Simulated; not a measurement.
# Lattice dynamics of CuN3 (built on the sites of a database entry of Sb3Au), part 2 of 2

Wanted: vibrations and spectra of CuN3 (built on the sites of a database entry of Sb3Au); the cell is already relaxed. After the zone centre comes a 4×4×4 q mesh on a 16×16×16 k mesh.

DFT LDA, scalar-relativistic, plane waves, PAW.

So far. Step 2 (Modes at Γ): Before it was imposed, the acoustic sum rule was missed by 7.9e-5 eV/Å². Small misses are needed for a sound result but don't prove that mesh and cutoff are converged. The lowest optical mode is imaginary, 1166.6i cm⁻¹, so the energy falls along it.

The structure was built from a prototype and need not be the compound's stable phase.

**3. Phonons on a q mesh (continued)**

The partial phonon density of states has structure finer than the step of the table below, so its rows give means over 200 cm⁻¹, whole bins alone (the curve runs from -1177 to 674 cm⁻¹). Peaks (cm⁻¹: height): Cu 220.5: 0.0175, 371.8: 0.00834; N -1071.8: 0.00674, -885.6: 0.00586, -734.2: 0.0063, -559.6: 0.00685, 185.5: 0.0132, 371.8: 0.0304, 639.6: 0.0280.

Phonopy on the run's constants, 21x21x21 mesh, Gaussian sigma 13.2 cm-1. Interpolated from a 4×4×4 q mesh. Table of partial phonon density of states by wavenumber; means over each step; values in 1/cm⁻¹/cell:

```
wavenumber (cm⁻¹)       Cu        N
            -1000   2.2e-7  0.00347
             -800   3.9e-6  0.00241
             -600   8.2e-6  0.00143
             -400   2.5e-5  0.00140
             -200   5.2e-5   6.4e-4
                0   2.5e-4   5.9e-4
              200  0.00960  0.00926
              400  0.00425   0.0157
```

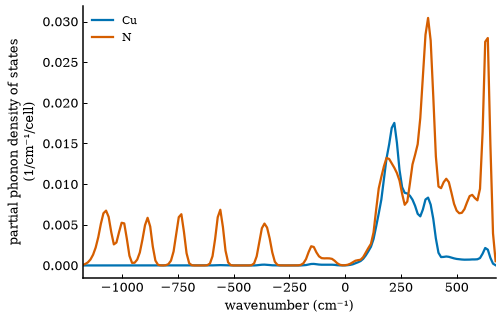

Partial phonon density of states, plotted against wavenumber.

Symmetry leaves 8 wavevectors to solve. The lowest mode among them, the acoustic zeros apart, lies at Γ and is imaginary, 1166.6i cm⁻¹, so the energy falls along it.

**4. Another isotope, element Cu, natural mass 63.546 amu**

An isotope changes the mass and not the force constants, so no new electronic calculation is needed; the shifts show which modes move this element.

The same force constants with the mass of Cu changed from 63.546 to 64.928 u (phonopy, no LO-TO term). Both lists are sorted by frequency; levels can cross, so a row need not hold one and the same mode. Modes under 3 cm⁻¹ are left out. Isotope shifts, by row, the first 40 of 45 rows:

| q | rank | natural mass (cm⁻¹) | changed mass (cm⁻¹) |
| --- | --- | --- | --- |
| 0 0 0 | 1 | -1167 | -1167 |
| 0 0 0 | 2 | -1167 | -1167 |
| 0 0 0 | 3 | -1167 | -1167 |
| 0 0 0 | 7 | 399 | 397.6 |
| 0 0 0 | 8 | 399 | 397.6 |
| 0 0 0 | 9 | 399 | 397.6 |
| 0 0 0 | 10 | 635.9 | 635.4 |
| 0 0 0 | 11 | 635.9 | 635.4 |
| 0 0 0 | 12 | 635.9 | 635.4 |
| 0 0 0.25 | 1 | -1101 | -1101 |
| 0 0 0.25 | 2 | -514.1 | -514 |
| 0 0 0.25 | 3 | -507.7 | -507.6 |
| 0 0 0.25 | 4 | 141.4 | 140.5 |
| 0 0 0.25 | 5 | 143.9 | 142.9 |
| 0 0 0.25 | 6 | 238.2 | 236.3 |
| 0 0 0.25 | 7 | 375.8 | 374.7 |
| 0 0 0.25 | 8 | 378.5 | 377.6 |
| 0 0 0.25 | 9 | 384.4 | 383 |
| 0 0 0.25 | 10 | 514.1 | 513.7 |
| 0 0 0.25 | 11 | 601.7 | 601.4 |
| 0 0 0.25 | 12 | 634.2 | 633.7 |
| 0 0 -0.5 | 1 | -1071 | -1071 |
| 0 0 -0.5 | 2 | 167.8 | 167.8 |
| 0 0 -0.5 | 3 | 195.8 | 194.7 |
| 0 0 -0.5 | 4 | 233.8 | 231.6 |
| 0 0 -0.5 | 5 | 243.5 | 242.4 |
| 0 0 -0.5 | 6 | 306.2 | 306.2 |
| 0 0 -0.5 | 7 | 337.2 | 337.2 |
| 0 0 -0.5 | 8 | 345.1 | 343 |
| 0 0 -0.5 | 9 | 366.3 | 364.4 |
| 0 0 -0.5 | 10 | 416.3 | 416.3 |
| 0 0 -0.5 | 11 | 556.9 | 556.9 |
| 0 0 -0.5 | 12 | 632.3 | 631.6 |
| 0 0.25 0.25 | 1 | -519.8 | -519.8 |
| 0 0.25 0.25 | 2 | -515.1 | -515.1 |
| 0 0.25 0.25 | 3 | 183.3 | 182.2 |
| 0 0.25 0.25 | 4 | 193.5 | 192.5 |
| 0 0.25 0.25 | 5 | 263.6 | 263.4 |
| 0 0.25 0.25 | 6 | 283.3 | 280.9 |
| 0 0.25 0.25 | 7 | 325.1 | 323.6 |

A mode of this element alone would shift by -1.07 %. The highest zone-centre frequency without the field goes from 635.9 to 635.4 cm⁻¹ (-0.1 %).

**5. Another isotope, element N, natural mass 14.007 amu**

The same for N, from 14.01 to 15.00 u.

The same force constants with the mass of N changed from 14.007 to 15.000 u (phonopy, no LO-TO term). Both lists are sorted by frequency; levels can cross, so a row need not hold one and the same mode. Modes under 3 cm⁻¹ are left out. Isotope shifts, by row, the first 40 of 45 rows:

| q | rank | natural mass (cm⁻¹) | changed mass (cm⁻¹) |
| --- | --- | --- | --- |
| 0 0 0 | 1 | -1167 | -1127 |
| 0 0 0 | 2 | -1167 | -1127 |
| 0 0 0 | 3 | -1167 | -1127 |
| 0 0 0 | 7 | 399 | 390 |
| 0 0 0 | 8 | 399 | 390 |
| 0 0 0 | 9 | 399 | 390 |
| 0 0 0 | 10 | 635.9 | 616 |
| 0 0 0 | 11 | 635.9 | 616 |
| 0 0 0 | 12 | 635.9 | 616 |
| 0 0 0.25 | 1 | -1101 | -1064 |
| 0 0 0.25 | 2 | -514.1 | -496.8 |
| 0 0 0.25 | 3 | -507.7 | -490.6 |
| 0 0 0.25 | 4 | 141.4 | 139.4 |
| 0 0 0.25 | 5 | 143.9 | 142.2 |
| 0 0 0.25 | 6 | 238.2 | 235.9 |
| 0 0 0.25 | 7 | 375.8 | 366.4 |
| 0 0 0.25 | 8 | 378.5 | 368.5 |
| 0 0 0.25 | 9 | 384.4 | 375.6 |
| 0 0 0.25 | 10 | 514.1 | 498.4 |
| 0 0 0.25 | 11 | 601.7 | 582.5 |
| 0 0 0.25 | 12 | 634.2 | 614.6 |
| 0 0 -0.5 | 1 | -1071 | -1035 |
| 0 0 -0.5 | 2 | 167.8 | 162.1 |
| 0 0 -0.5 | 3 | 195.8 | 192.5 |
| 0 0 -0.5 | 4 | 233.8 | 233 |
| 0 0 -0.5 | 5 | 243.5 | 238.4 |
| 0 0 -0.5 | 6 | 306.2 | 295.9 |
| 0 0 -0.5 | 7 | 337.2 | 325.9 |
| 0 0 -0.5 | 8 | 345.1 | 340.5 |
| 0 0 -0.5 | 9 | 366.3 | 360.1 |
| 0 0 -0.5 | 10 | 416.3 | 402.3 |
| 0 0 -0.5 | 11 | 556.9 | 538.1 |
| 0 0 -0.5 | 12 | 632.3 | 613.1 |
| 0 0.25 0.25 | 1 | -519.8 | -502.6 |
| 0 0.25 0.25 | 2 | -515.1 | -497.9 |
| 0 0.25 0.25 | 3 | 183.3 | 180.6 |
| 0 0.25 0.25 | 4 | 193.5 | 190 |
| 0 0.25 0.25 | 5 | 263.6 | 255.1 |
| 0 0.25 0.25 | 6 | 283.3 | 281.4 |
| 0 0.25 0.25 | 7 | 325.1 | 318.9 |

A mode of this element alone would shift by -3.37 %. The highest zone-centre frequency without the field goes from 635.9 to 616.0 cm⁻¹ (-3.1 %).

**6. Summary of results**

| Quantity | Value |
| --- | --- |
| space group (within 0.01 Å) | Im-3m |
| volume per atom | 7.40 Å³ |
| electronic character | no gap on this mesh |
| highest optical mode at the zone centre (no LO-TO term) | 636 cm⁻¹ |
| lowest optical zone-centre mode | -1167 cm⁻¹ |
| lowest mode on the q mesh (acoustic modes at Γ apart) | -1167 cm⁻¹ |
| highest frequency on the path or at a solved wavevector | 645 cm⁻¹ |
| imaginary modes on the 4×4×4 q mesh | yes |

What this shows: Modes are clearly imaginary (beyond 10i cm⁻¹) at 7 of the 8 irreducible wavevectors, most at Γ (1166.6i cm⁻¹), so this structure is not a minimum of the energy. The optical modes at Γ span -1167 to 636 cm⁻¹ (negative means imaginary). The highest mode in this list at Γ, 635.9 cm⁻¹, is mostly motion of N (93 % of the kinetic energy). With no gap, or one that is small against the smearing, the frequencies hang on the k mesh and the smearing, most of all near Kohn anomalies. The starting cell was built on a prototype and not taken from a measurement, so the phase need not exist. These are harmonic frequencies at zero temperature: anharmonic shifts, linewidths and thermal expansion are left out.

The run (DFPT phonons, LDA, CuN3, 4 atoms, k-mesh 16×16×16, cutoff 420 eV, q-mesh 4×4×4) took 12 min on 8 threads of Intel Xeon Platinum 8259CL at 2.50GHz (Skylake/Cascade Lake), shared host.

[Logs are printed without paths, hosts, clocks, repeated set-up lines and the standing remarks that a program may print on its own settings, such as how far it seeks lower states.]

[Hosts, paths, dates, database ids (printed as entryN), source tags and the programs' standing remarks are cut or masked in the printed files.]
